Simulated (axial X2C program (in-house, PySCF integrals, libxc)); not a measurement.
# Relativistic diatomic calculation, with input and output: SrAs

SrAs, single determinant with M_S = 1/2 and |Λ| = 0 (not the lowest found). Computed at this level: PBE0, spin-free X2C-1e, Sr dyall-cv3z, As dyall-cv3z (cores contracted) (axial X2C program (in-house, PySCF integrals, libxc)).

Input:
```
{"zs": [38, 33], "q": 0, "bas": ["dyall-cv3z", "dyall-cv3z"], "levels": ["PBE0", "HF", "TPSS"], "cc": true, "r0": 3.06, "thr": -2.0, "nmax": 90, "npts": 10, "nst": 2, "ntry": 6}
```

The line is the task of a batch: nuclear charges, charge, bases, the levels to run, a first guess of the distance and further settings. This report covers PBE0 without spin-orbit coupling. The log is that of the reference distance 3.037 Å.

Hardware: 1 CPU thread, shared host.

Launched within a batch (the task file carries these settings):
```bash
python <driver script> task.json out
```

Log:
```
spin-free X2C-1e  PBE0
basis functions 236  fitting functions 1272  grid points 5807
iter        total energy     max residual
   1      -5439.475674158     6.91e-01
   2      -5439.532047896     1.73e-03
   3      -5439.532076688     9.41e-04
   4      -5439.532091794     3.31e-04
   5      -5439.532092255     7.47e-05
   6      -5439.532092392     1.85e-05
   7      -5439.532092404     5.27e-06
   8      -5439.532092407     2.44e-06
   9      -5439.532092407     1.11e-06
converged
one-electron -7982.58283980  Coulomb 2514.33899114  exact exchange -46.67098532  xc functional -143.11848415  nuclear repulsion 218.50122571
```

The points of the curve:

| R (Å) | E (hartree) | dipole (D; origin at the first atom, positive when the second is positive) | highest filled (eV) | lowest empty (eV) |
| --- | --- | --- | --- | --- |
| 2.764 | −5439.526770 | −3.83 | −3.80 | −2.60 |
| 2.855 | −5439.530395 | −4.06 | −3.84 | −2.49 |
| 2.946 | −5439.532013 | −4.29 | −3.89 | −2.38 |
| 3.037 | −5439.532092 | −4.54 | −3.92 | −2.29 |
| 3.143 | −5439.530750 | −4.84 | −3.96 | −2.27 |
| 3.250 | −5439.528284 | −5.14 | −4.00 | −2.34 |
| 3.386 | −5439.524026 | −5.51 | −4.04 | −2.42 |

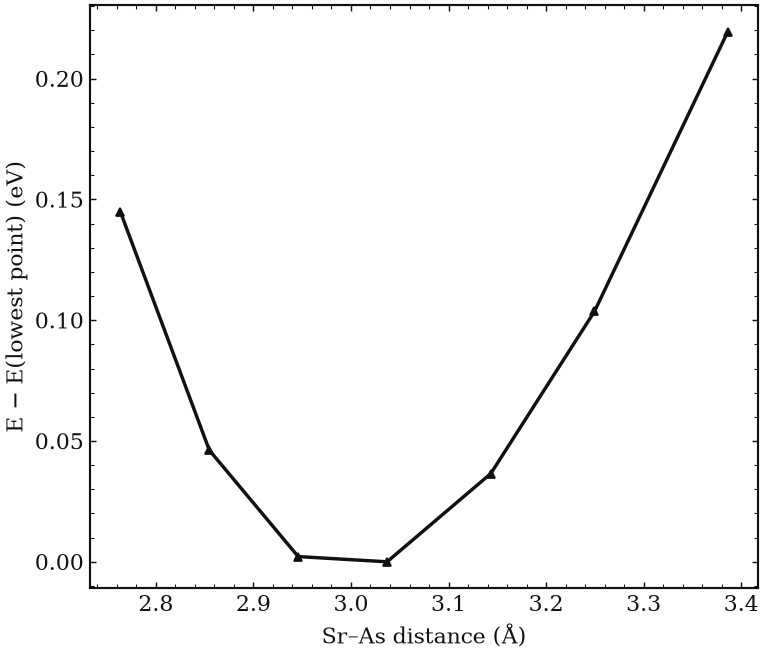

Energy at 7 bond lengths, for one set of occupations held fixed; the line joins the points. A polynomial of degree 5 through 7 points gives rₑ = 2.996 Å, ωₑ = 169.8 cm⁻¹, ωₑxₑ = 0.40 cm⁻¹ and Bₑ = 0.04643 cm⁻¹. The minimum lies 1.13 eV below Sr + As, each computed as one determinant at the same level.

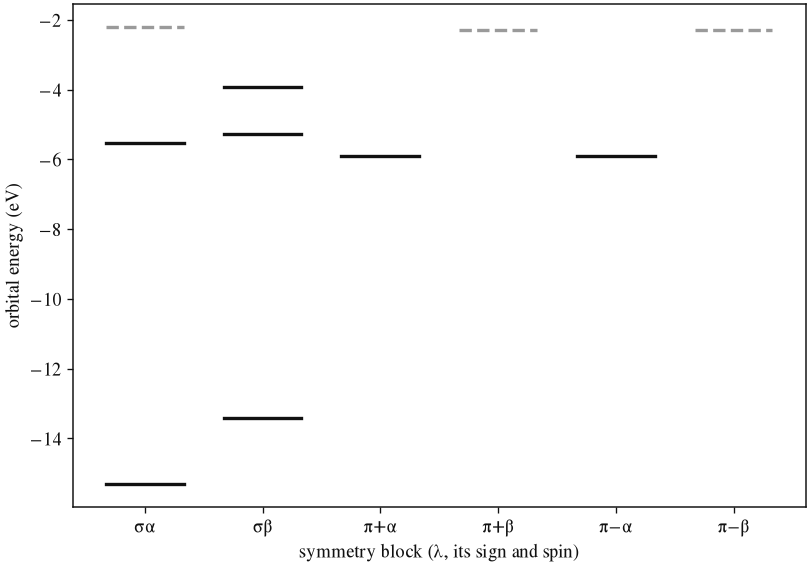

Orbital energies near the frontier at 3.04 Å, filled (solid) and empty (dashed); a label such as π−α means λ = −1 and α spin. The highest filled orbital (σβ; 54 % Sr s, 18 % Sr p) lies at −3.92 eV, the lowest empty one (π+β; 74 % As p, 12 % Sr p) at −2.29 eV.

Results in brief:

```
                    quantity                value
                     outcome            converged
              bond length rₑ              2.996 Å
                          ωₑ           169.8 cm⁻¹
       energy at the minimum  −5439.53222 hartree
   depth below the fragments              1.13 eV
largest ⟨S²⟩ along the curve                 1.76
                   wall time                5.2 s
```

Notes:

⟨S²⟩ reaches 1.76 where a pure state of this multiplicity has 0.75, so the determinant is spin-contaminated. Limits: 7 of the 10 points asked for were kept.
